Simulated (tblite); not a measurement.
Molecular dynamics of CH$_{7}$NOSi$_{2}$ (part 1 of 2)

The run: molecular dynamics of CH$_{7}$NOSi$_{2}$. Method and program: GFN2-xTB Langevin dynamics, gas phase (tblite 0.8.0).

It belongs to a series of runs on one base structure; here: H on Si replaced by CONH2.

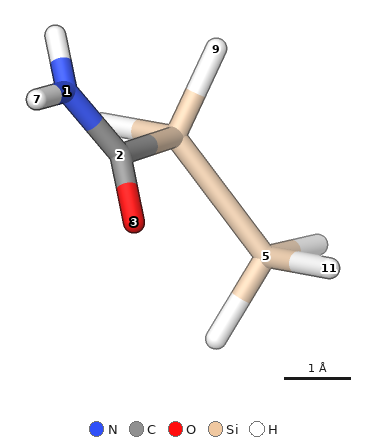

The input geometry (stick view, seen at a tilt; atoms are numbered from 1 in the order of the input).

### Input file
```
{"job": {"kind": "md", "xc": "GFN2-xTB", "basis": "xTB", "temperature": 300, "steps": 2000, "every": 50}, "charge": 0, "multiplicity": 1}
N     -2.412224    -0.428513    -0.043876
C     -1.083696    -0.632486    -0.167507
O     -0.634064    -1.717836    -0.494617
Si     0.105029     0.836666     0.179737
Si     2.234991    -0.021461    -0.025707
H     -2.780770     0.466249     0.221868
H     -3.057229    -1.183419    -0.227677
H     -0.303438     1.893638    -0.762176
H     -0.305080     1.371975     1.490507
H      3.223878     1.001289     0.345713
H      2.465622    -1.165540     0.856261
H      2.548179    -0.421247    -1.398552
```

The first line tells a small driver script what to run in tblite; the rest is the geometry in Å.

Launched with:
```bash
OMP_NUM_THREADS=1 python <driver script> task.json out
```

### Log
```
t/fs     T/K      E/eV
    0.0   261.5   -438.97481
   25.0   195.6   -438.75168
   50.0   274.8   -438.59710
   75.0   273.2   -438.63964
  100.0   305.0   -438.70483
  125.0   345.7   -438.72189
  150.0   292.6   -438.70236
  175.0   267.0   -438.59770
  200.0   365.0   -438.67562
  225.0   425.4   -438.70899
  250.0   308.7   -438.49006
  275.0   345.2   -438.66480
  300.0   384.7   -438.68816
  325.0   323.3   -438.55608
  350.0   368.2   -438.58729
  375.0   292.8   -438.72044
  400.0   203.3   -438.44591
  425.0   228.7   -438.51226
  450.0   412.3   -438.46939
  475.0   351.2   -438.53365
  500.0   356.6   -438.59196
  525.0   305.8   -438.57355
  550.0   308.1   -438.79425
  575.0   291.2   -438.73111
  600.0   157.8   -438.54578
  625.0   274.2   -438.65195
  650.0   315.7   -438.60881
  675.0   247.6   -438.48896
  700.0   260.9   -438.61856
  725.0   257.4   -438.61625
  750.0   189.7   -438.54979
  775.0   322.4   -438.73008
  800.0   222.8   -438.58836
  825.0   279.2   -438.60269
  850.0   244.3   -438.52271
  875.0   299.6   -438.63261
  900.0   287.4   -438.77436
  925.0   248.0   -438.53077
  950.0   333.4   -438.68642
  975.0   298.9   -438.63263
 1000.0   328.7   -438.76878
```

### Trajectory as extended XYZ (Å, eV, eV/Å), 41 frames, from step=0 to step=40
```
12
Properties=species:S:1:pos:R:3:forces:R:3 step=0 time_fs=0.0 energy=-438.97481 temperature=261.5
N    -2.4122   -0.4285   -0.0439    0.0006   0.0030   0.0009
C    -1.0837   -0.6325   -0.1675    0.0017  -0.0039  -0.0036
O    -0.6341   -1.7178   -0.4946   -0.0033   0.0047   0.0025
Si    0.1050    0.8367    0.1797   -0.0005  -0.0006   0.0000
Si    2.2350   -0.0215   -0.0257    0.0011   0.0040  -0.0007
H    -2.7808    0.4662    0.2219    0.0016  -0.0054  -0.0020
H    -3.0572   -1.1834   -0.2277    0.0010   0.0030   0.0016
H    -0.3034    1.8936   -0.7622    0.0017  -0.0014  -0.0009
H    -0.3051    1.3720    1.4905    0.0002  -0.0024   0.0002
H     3.2239    1.0013    0.3457   -0.0004   0.0013   0.0007
H     2.4656   -1.1655    0.8563   -0.0002  -0.0020   0.0011
H     2.5482   -0.4212   -1.3986   -0.0037  -0.0003   0.0002
12
Properties=species:S:1:pos:R:3:forces:R:3 step=1 time_fs=25.0 energy=-438.75168 temperature=195.6
N    -2.4692   -0.4543   -0.0283    0.2943   1.2672  -0.0653
C    -1.1097   -0.5963   -0.1383   -0.4003   0.2804  -0.0233
O    -0.5748   -1.6380   -0.4792   -0.4523  -0.2137  -0.0103
Si    0.0683    0.8535    0.2156    0.1648   1.1069   0.7461
Si    2.2381   -0.0301   -0.0155   -0.1756  -0.2125   0.4679
H    -2.9125    0.4882    0.0336    0.8222  -1.2069   0.0017
H    -3.0401   -1.1552   -0.4528   -0.3168  -0.4685  -0.0783
H    -0.3272    1.9517   -0.7733    0.1778  -0.5473   0.4872
H    -0.3528    1.4535    1.5927    0.2620  -0.4055  -0.9669
H     3.3280    0.8158    0.5519   -0.3649  -0.1469  -0.0956
H     2.4670   -1.4056    0.5310   -0.1646   0.5638  -0.1316
H     2.4755   -0.1044   -1.4444    0.1534  -0.0169  -0.3314
12
Properties=species:S:1:pos:R:3:forces:R:3 step=2 time_fs=50.0 energy=-438.59710 temperature=274.8
N    -2.4625   -0.5107   -0.0567   -0.7155  -1.2791   0.0801
C    -1.1307   -0.5035   -0.1118    0.9181  -1.6532  -0.5811
O    -0.5857   -1.5628   -0.4633   -0.0147   0.6948   0.3931
Si    0.0492    0.9478    0.3059    0.7335  -1.6681  -0.9226
Si    2.1754    0.0810    0.0079   -0.7297   0.2625  -0.8272
H    -3.0168    0.2958    0.0417   -0.4919   0.8135   0.2603
H    -2.9416   -1.4304   -0.1713    0.5307   1.0841  -0.0728
H    -0.4810    1.9118   -0.5510   -0.5089   1.4540  -1.1268
H    -0.3222    1.3665    1.5787   -0.4655   0.5773   1.7988
H     2.9534    0.7109    1.0168    0.7530   0.3976   0.6811
H     2.0648   -1.3193    0.2673    0.1711  -0.6285   0.0500
H     2.8191    0.3538   -1.2992   -0.1802  -0.0549   0.2669
12
Properties=species:S:1:pos:R:3:forces:R:3 step=3 time_fs=75.0 energy=-438.63964 temperature=273.2
N    -2.5277   -0.4529   -0.0698    0.4867   1.2525   0.4974
C    -1.1612   -0.4985   -0.1287   -0.3241  -0.0181   0.1883
O    -0.6096   -1.5469   -0.4300    0.0482   0.4872   0.0051
Si   -0.0324    1.0646    0.3640   -1.0107   0.0845   0.6764
Si    2.0557    0.2010    0.0707    1.2451   0.3994  -0.1223
H    -3.0033    0.3237    0.3909    0.3557  -0.3660  -0.3561
H    -3.0600   -1.2918   -0.1680   -0.1157  -0.4785  -0.1212
H    -0.3156    2.3608   -0.3979   -0.0439  -0.8356   0.3888
H    -0.4529    1.3753    1.8418    0.2068  -0.1803  -1.0759
H     3.0475    0.3527    1.2153   -0.6108   0.0747  -0.4771
H     2.3376   -1.1400   -0.3917   -0.2267  -0.3726   0.0388
H     2.6057    0.9903   -1.0815   -0.0108  -0.0472   0.3579
12
Properties=species:S:1:pos:R:3:forces:R:3 step=4 time_fs=100.0 energy=-438.70483 temperature=305.0
N    -2.5329   -0.3136   -0.0613   -0.4717   0.2117   0.0857
C    -1.1766   -0.4600   -0.1111   -1.3038   0.2234   0.0789
O    -0.6138   -1.4902   -0.3919   -0.0480  -0.9664  -0.2340
Si   -0.2025    1.0524    0.3809    1.1206   0.5964  -0.6116
Si    2.0469    0.3514    0.0866   -1.0047   0.2117   0.9223
H    -2.9645    0.5955    0.1533    0.6112  -0.7979  -0.1542
H    -3.2031   -1.0728   -0.1841    0.4823   0.1206  -0.0882
H    -0.8976    2.0944   -0.4184    0.2683   0.0642   0.0968
H    -0.6931    1.2796    1.7087   -0.1431   0.2531   0.7685
H     2.6828    0.3189    1.4369   -0.1695  -0.3209  -0.3049
H     2.0006   -0.8952   -0.6586    0.2851   0.0251   0.0301
H     2.7857    1.4368   -0.4903    0.3734   0.3791  -0.5893
12
Properties=species:S:1:pos:R:3:forces:R:3 step=5 time_fs=125.0 energy=-438.72189 temperature=345.7
N    -2.6305   -0.3274   -0.1090    1.9002  -0.5397   0.0822
C    -1.2500   -0.5024   -0.0944   -1.1873   0.9354   0.2641
O    -0.7478   -1.5747   -0.3331    0.1206   0.1634   0.0016
Si   -0.2572    1.1399    0.4120    0.2179  -0.6649   0.3407
Si    1.9579    0.5710    0.1513    0.2885  -0.2095  -0.2831
H    -3.0295    0.5648   -0.0539   -0.3137   1.1903   0.1498
H    -3.2159   -1.0213   -0.5023   -0.3943  -0.8498  -0.2653
H    -0.6373    2.2554   -0.4229   -0.3952   0.2853  -0.3589
H    -0.6527    1.5660    1.7849   -0.0471  -0.2280  -0.3254
H     2.3856    0.0329    1.4338    0.2688   0.0942   0.2504
H     2.0162   -0.5837   -0.7402    0.0438  -0.0171  -0.1591
H     3.0139    1.4913   -0.3817   -0.5023  -0.1595   0.3031
12
Properties=species:S:1:pos:R:3:forces:R:3 step=6 time_fs=150.0 energy=-438.70236 temperature=292.6
N    -2.6567   -0.3463   -0.2370   -0.4691  -0.3986   0.1540
C    -1.3119   -0.4664   -0.0666   -0.0435  -0.7173  -0.1656
O    -0.7905   -1.5709   -0.2474   -0.2064   1.1273   0.2994
Si   -0.3211    1.1351    0.4377   -1.1680  -0.2975  -0.4301
Si    1.8949    0.6601    0.2342    0.8547  -0.7774   0.4406
H    -3.1679    0.5356   -0.0656    0.5333  -1.1045  -0.1620
H    -3.1582   -1.2573   -0.3770    0.3866   1.4098   0.0961
H    -0.9609    2.0845   -0.5875    0.4262  -0.2583   0.7198
H    -0.8714    1.4296    1.7916    0.1036   0.1151  -0.3473
H     2.7400    0.1373    1.4075   -0.7355   0.2176  -0.6547
H     2.1573   -0.2293   -0.9178   -0.0354   0.1816   0.2646
H     2.5110    1.9414   -0.0090    0.3536   0.5023  -0.2147
12
Properties=species:S:1:pos:R:3:forces:R:3 step=7 time_fs=175.0 energy=-438.59770 temperature=267.0
N    -2.7131   -0.3610   -0.2798    0.6509   0.3045   0.1130
C    -1.3931   -0.4949   -0.0611    0.7688   0.3145   0.4505
O    -0.6783   -1.4900   -0.0402   -1.1943  -0.1944  -0.4805
Si   -0.4863    1.0674    0.4580    1.6527   0.8351   0.2605
Si    1.8701    0.7498    0.2900   -0.9295   0.4224  -1.5662
H    -3.1366    0.5327   -0.0862    0.0548  -0.1847  -0.1596
H    -3.2903   -1.1047   -0.5642   -0.7267  -0.9961  -0.2420
H    -1.1117    2.3111    0.0281   -0.2263   0.1455  -0.4152
H    -0.7298    1.2054    1.8790   -0.2114  -0.1250   0.5837
H     2.2355   -0.0506    1.3899    0.4722  -0.5768   0.9952
H     2.1829   -0.0405   -0.9453   -0.0313   0.3812   0.4124
H     2.6862    1.9942    0.2513   -0.2800  -0.3262   0.0484
12
Properties=species:S:1:pos:R:3:forces:R:3 step=8 time_fs=200.0 energy=-438.67562 temperature=365.0
N    -2.7011   -0.4670   -0.3577   -0.4831  -0.9551  -0.0090
C    -1.4042   -0.4546   -0.0198    0.0003   0.6004  -0.0827
O    -0.7771   -1.4772    0.0816    0.8267  -1.4887   0.1579
Si   -0.4772    1.1184    0.5654   -0.9569  -0.1097   0.5359
Si    1.7683    0.8030    0.3607    0.5989  -0.2220   1.9035
H    -3.1435    0.3983   -0.5353   -0.6316   0.5040  -0.0739
H    -3.2265   -1.3604   -0.4318    0.6021   0.9823  -0.0638
H    -1.2635    2.1944   -0.0600    0.1111   0.2412   0.0816
H    -0.9649    0.9821    1.9972    0.2800   0.3699  -0.5201
H     2.1694   -0.2135    1.4463   -0.2435   0.6134  -0.7015
H     2.2050    0.2851   -0.8757    0.2887  -0.4123  -1.1085
H     2.6717    1.9512    0.6640   -0.3928  -0.1233  -0.1193
12
Properties=species:S:1:pos:R:3:forces:R:3 step=9 time_fs=225.0 energy=-438.70899 temperature=425.4
N    -2.6032   -0.5051   -0.4827   -1.2087   1.1104  -0.6839
C    -1.4043   -0.5287    0.0759    0.9049   0.0690   0.7020
O    -0.8590   -1.6067    0.2385    0.6560   0.0661   0.2459
Si   -0.5468    1.1583    0.6470   -0.1941  -0.3893  -0.3536
Si    1.7205    0.7981    0.4500    0.2399  -0.8949  -0.2603
H    -3.0198    0.4004   -0.6848   -0.0935  -0.5534  -0.0589
H    -2.9775   -1.3571   -0.8846   -0.0702   0.1847   0.0904
H    -0.9389    2.2623   -0.2934   -0.0988  -0.3951   0.1476
H    -1.0672    1.6681    1.9301   -0.0626  -0.2662  -0.0942
H     2.5205   -0.2875    1.1493   -0.6097   0.5540  -0.4676
H     2.0078    0.7826   -1.0207    0.0492  -0.1014   0.5066
H     2.2415    2.0308    0.9645    0.4876   0.6161   0.2261
12
Properties=species:S:1:pos:R:3:forces:R:3 step=10 time_fs=250.0 energy=-438.49006 temperature=308.7
N    -2.4718   -0.3896   -0.5775   -0.2457  -1.2150  -0.0643
C    -1.3879   -0.5804    0.1897    1.1439  -0.4254   0.5528
O    -0.8446   -1.6572    0.4784   -1.3652   1.1967  -0.6673
Si   -0.6264    1.0817    0.6612    1.3819   0.4627  -0.8978
Si    1.6962    0.8360    0.4973   -0.2401   1.6271  -1.0417
H    -2.8645    0.5142   -0.8073    0.2590  -0.4255   0.2202
H    -2.9215   -1.2381   -0.8823   -0.4078   0.0287  -0.3196
H    -1.2356    1.9256   -0.3920    0.2023   0.1578  -0.2407
H    -1.3168    1.6840    1.7273   -0.5293   0.3382   1.3965
H     2.0749   -0.3993    1.0221    0.5507  -1.2770   0.9398
H     1.9556    0.5950   -0.9605   -0.0224   0.3339   0.3296
H     2.6219    1.9860    0.9341   -0.7271  -0.8022  -0.2076
12
Properties=species:S:1:pos:R:3:forces:R:3 step=11 time_fs=275.0 energy=-438.66480 temperature=345.2
N    -2.4084   -0.4789   -0.6158    0.3932  -2.2568   0.4080
C    -1.3912   -0.6406    0.2913   -0.0846   0.4015  -0.1785
O    -1.0028   -1.7395    0.6585   -0.2003   1.0763  -0.2323
Si   -0.6186    1.1525    0.6999   -0.1387  -0.8061   0.6055
Si    1.6338    0.8172    0.4741    0.7858  -0.0431   1.4601
H    -2.8305    0.4021   -0.6703   -0.6671   0.9520  -0.2426
H    -2.9588   -1.3234   -0.8592    0.4035   0.8417   0.1161
H    -1.1669    2.1067   -0.3069   -0.0991  -0.1960   0.3826
H    -1.0447    1.4650    2.1307    0.0819  -0.0308  -0.9052
H     2.1357   -0.2649    1.4225   -0.3201   0.5288  -0.6781
H     2.0854    0.5805   -0.8634    0.1449  -0.2613  -0.6372
H     2.4589    1.9903    0.8979   -0.2993  -0.2062  -0.0984
12
Properties=species:S:1:pos:R:3:forces:R:3 step=12 time_fs=300.0 energy=-438.68816 temperature=384.7
N    -2.4354   -0.6320   -0.6214   -0.4402   3.1949  -0.5835
C    -1.4903   -0.6004    0.3200    0.7785  -0.1711   0.2710
O    -1.0841   -1.6690    0.7347    0.5248  -0.2309   0.7994
Si   -0.6064    1.0929    0.7755   -1.1112  -0.4608  -0.2629
Si    1.6311    0.7765    0.4614    0.5296  -1.2178  -0.1687
H    -2.8222    0.2741   -0.9345    0.1769  -0.9600   0.1713
H    -2.9417   -1.4445   -0.8105   -0.6547  -1.3166  -0.3027
H    -1.4919    1.9939   -0.0232    0.3474   0.0441  -0.0348
H    -0.9390    1.5776    2.1275   -0.0097  -0.2499   0.0068
H     2.2576   -0.2585    1.3764   -0.3545   0.6754  -0.3133
H     2.0452    0.2530   -0.8824   -0.2254   0.3668   0.3814
H     2.1837    2.0922    0.6867    0.4386   0.3259   0.0362
12
Properties=species:S:1:pos:R:3:forces:R:3 step=13 time_fs=325.0 energy=-438.55608 temperature=323.3
N    -2.5516   -0.6506   -0.6370   -0.5696  -0.6336  -1.8608
C    -1.6101   -0.5949    0.3051    0.9367  -0.3366   0.2664
O    -1.1261   -1.5798    0.8429   -0.2548  -0.5606   0.0037
Si   -0.6932    0.9482    0.8433    1.0227   1.3282  -0.1275
Si    1.6795    0.7824    0.4096   -0.4510   0.5603  -0.4583
H    -2.7195    0.1879   -1.1853   -0.0349  -0.2015   0.2709
H    -2.6674   -1.5271   -1.1997   -0.0470   0.8555   0.9677
H    -1.2278    2.1547    0.1230   -0.0033  -0.3226   0.2038
H    -1.0168    1.0221    2.2525   -0.0546   0.1230   0.2942
H     2.3028   -0.3068    1.1089    0.1882  -0.3505   0.3681
H     1.7157    0.3702   -1.0185    0.1406   0.2038   0.1617
H     2.6607    1.9588    0.5724   -0.8730  -0.6654  -0.0899
12
Properties=species:S:1:pos:R:3:forces:R:3 step=14 time_fs=350.0 energy=-438.58729 temperature=368.2
N    -2.5504   -0.6681   -0.6412    0.4240  -1.6175   0.8383
C    -1.6111   -0.6466    0.3237    0.4617  -1.0225   1.4855
O    -1.3390   -1.6780    0.9716   -0.3760   1.3324  -1.0828
Si   -0.6711    0.9406    0.9216    0.4711  -1.2328   0.3385
Si    1.6146    0.7768    0.3172   -1.6436   0.4487   0.7796
H    -2.8575    0.0987   -1.1429   -0.3773   1.6360  -0.8176
H    -3.0570   -1.5322   -0.7918    0.1201  -0.0232   0.0195
H    -1.3671    2.0406    0.2795   -0.1996   0.3985   0.0333
H    -0.7665    0.9036    2.4497   -0.1305   0.1664  -1.0332
H     2.4369   -0.0959    1.0724    0.4839  -0.6225   0.4938
H     1.9868    0.6902   -1.0375    0.2085  -0.2427  -1.2742
H     1.9123    2.1310    0.6753    0.5578   0.7792   0.2194
12
Properties=species:S:1:pos:R:3:forces:R:3 step=15 time_fs=375.0 energy=-438.72044 temperature=292.8
N    -2.4759   -0.6259   -0.5570   -0.4263   1.7642  -0.8153
C    -1.6408   -0.7289    0.5152   -0.1390   1.9203  -1.4556
O    -1.4867   -1.7623    1.0828    0.2284  -1.4956   1.0085
Si   -0.6464    0.8843    0.9175   -0.7624   0.1401   0.2764
Si    1.5308    0.8944    0.3135    1.2996  -0.9258  -0.2002
H    -2.7172    0.2823   -1.0451    0.6132  -1.4776   1.0773
H    -3.1058   -1.3720   -0.7708   -0.1874  -0.4897  -0.0610
H    -1.3947    2.0476    0.3942   -0.0739  -0.1185  -0.2012
H    -0.9113    1.0251    2.3432    0.1126  -0.0156   0.3050
H     2.2582   -0.1106    1.1900   -0.2855   0.5424  -0.4177
H     1.7728    0.3713   -1.0897   -0.1309   0.4068   0.6125
H     2.2575    2.1739    0.4966   -0.2484  -0.2512  -0.1287
12
Properties=species:S:1:pos:R:3:forces:R:3 step=16 time_fs=400.0 energy=-438.44591 temperature=203.3
N    -2.3995   -0.6303   -0.5004   -0.0144  -3.0680  -0.3743
C    -1.5871   -0.7784    0.5988   -0.8547  -0.1657  -0.5980
O    -1.4809   -1.8331    1.1814    0.3406  -0.1078  -0.0165
Si   -0.6818    0.8533    1.0208    0.7065   0.5835  -0.0231
Si    1.5957    0.9758    0.3156   -0.0087   0.1003  -0.3208
H    -2.6864    0.2424   -0.7867   -0.4004   1.9960  -0.6431
H    -2.8715   -1.4130   -1.0550    0.9315   1.0800   1.4828
H    -1.5915    1.7971    0.2951    0.3037   0.0347   0.3518
H    -0.6466    1.0744    2.4722   -0.3056  -0.0033  -0.0488
H     2.4292   -0.0095    1.0859   -0.2567   0.5848  -0.3108
H     1.4934    0.5149   -1.0756    0.1575  -0.1696  -0.0661
H     2.3603    2.2951    0.0560   -0.5996  -0.8649   0.5668
12
Properties=species:S:1:pos:R:3:forces:R:3 step=17 time_fs=425.0 energy=-438.51226 temperature=228.7
N    -2.3540   -0.7619   -0.4253    0.9278   2.7618  -0.1587
C    -1.5408   -0.8571    0.6824   -0.4469   0.4485  -0.9415
O    -1.4726   -1.9389    1.2311    0.3791   0.6158   0.2693
Si   -0.6467    0.8545    1.0857   -0.6549  -0.8263   0.5564
Si    1.5063    1.0245    0.2989   -1.2256  -1.7879  -0.6946
H    -2.5944    0.1192   -0.9429    0.5770  -1.1898   1.0313
H    -2.9574   -1.4988   -0.5835   -1.2680  -1.7559  -0.4537
H    -1.4449    1.9549    0.5212   -0.1489  -0.0776  -0.2259
H    -1.0396    0.9836    2.5159    0.3897  -0.0113  -0.1918
H     2.4225    0.3269    1.1061    0.8818  -0.7246   0.7387
H     1.7146    0.5655   -1.0814   -0.0739   0.0886   0.0323
H     1.8106    2.3549    0.4285    0.6627   2.4587   0.0382
12
Properties=species:S:1:pos:R:3:forces:R:3 step=18 time_fs=450.0 energy=-438.46939 temperature=412.3
N    -2.4431   -0.8749   -0.3932    0.2014  -1.2390   0.2831
C    -1.5252   -0.8241    0.6349   -0.7272  -2.0981   0.4654
O    -1.3225   -1.8323    1.3412   -0.2517   1.3972  -1.2676
Si   -0.6548    0.7745    1.1551    0.2416   0.2120  -1.1003
Si    1.4915    1.0975    0.3374    1.3177   0.5476   0.1265
H    -2.6128   -0.1075   -1.0173    0.1422   0.1159   0.0847
H    -2.8731   -1.7937   -0.6786    0.7132   1.3090   0.6164
H    -1.6332    1.7322    0.5918    0.1072   0.2374   0.2989
H    -0.4446    0.6991    2.5638   -0.3227   0.0630   0.8141
H     2.7115    0.5225    1.1957   -1.2207   0.5624  -0.7431
H     1.7493    0.5475   -1.0298   -0.0995   0.2517   0.4339
H     1.7090    2.6633    0.2941   -0.1015  -1.3590  -0.0118
12
Properties=species:S:1:pos:R:3:forces:R:3 step=19 time_fs=475.0 energy=-438.53365 temperature=351.2
N    -2.4528   -0.9476   -0.2948    0.8240   0.4685   0.9277
C    -1.5337   -0.8481    0.6953    0.1620  -2.5463   0.3849
O    -1.1578   -1.8446    1.3505   -0.7384   1.2168  -1.0636
Si   -0.6129    0.6672    1.2375    0.4379   2.0863   0.8489
Si    1.5154    1.1640    0.3538   -0.0684   0.6847   0.4930
H    -2.5640   -0.1667   -0.8805   -0.3117   0.8538  -0.6545
H    -2.8096   -1.8125   -0.6118   -0.2674  -0.9149  -0.0838
H    -1.3878    2.0014    1.2279    0.1895  -0.7939  -0.3983
H    -0.6678    0.4316    2.6953    0.2777  -0.0391  -0.1493
H     2.6212    0.8784    1.2909   -0.2455  -0.0718  -0.1177
H     1.8791    0.6224   -0.9279    0.0350  -0.5129  -0.4763
H     1.7112    2.6221    0.0368   -0.2947  -0.4311   0.2890
12
Properties=species:S:1:pos:R:3:forces:R:3 step=20 time_fs=500.0 energy=-438.59196 temperature=356.6
N    -2.3853   -1.0484   -0.1926   -0.8953   2.5998  -0.8649
C    -1.4128   -0.9950    0.7520   -0.4937   0.3388  -0.2438
O    -1.1179   -2.0143    1.3129    0.8448  -1.3548   0.9783
Si   -0.5604    0.6584    1.2950   -0.1701  -0.4680   0.2343
Si    1.4700    1.1650    0.3160   -0.9955  -0.9005  -0.4965
H    -2.7499   -0.0990   -0.5197    0.4622  -1.9616   0.3914
H    -2.9899   -1.8625   -0.3195    0.4826   0.4210   0.1594
H    -1.6313    1.5658    0.8773   -0.1039   0.3980   0.0801
H    -0.4816    0.6434    2.8036   -0.1418  -0.0367  -0.7470
H     2.5537    1.0630    1.1937    1.2031  -0.1381   1.1348
H     1.9114    0.3325   -0.8103   -0.2174   0.1927  -0.1264
H     1.3589    2.5589    0.0593    0.0250   0.9093  -0.4998
```

Time and hardware: the tblite run behind this (12 atoms in its input) needed 30 s of wall time on one thread of Intel Xeon at 2.5 GHz, with a peak memory of 0.18 GiB. The host was shared, so the time is rough.
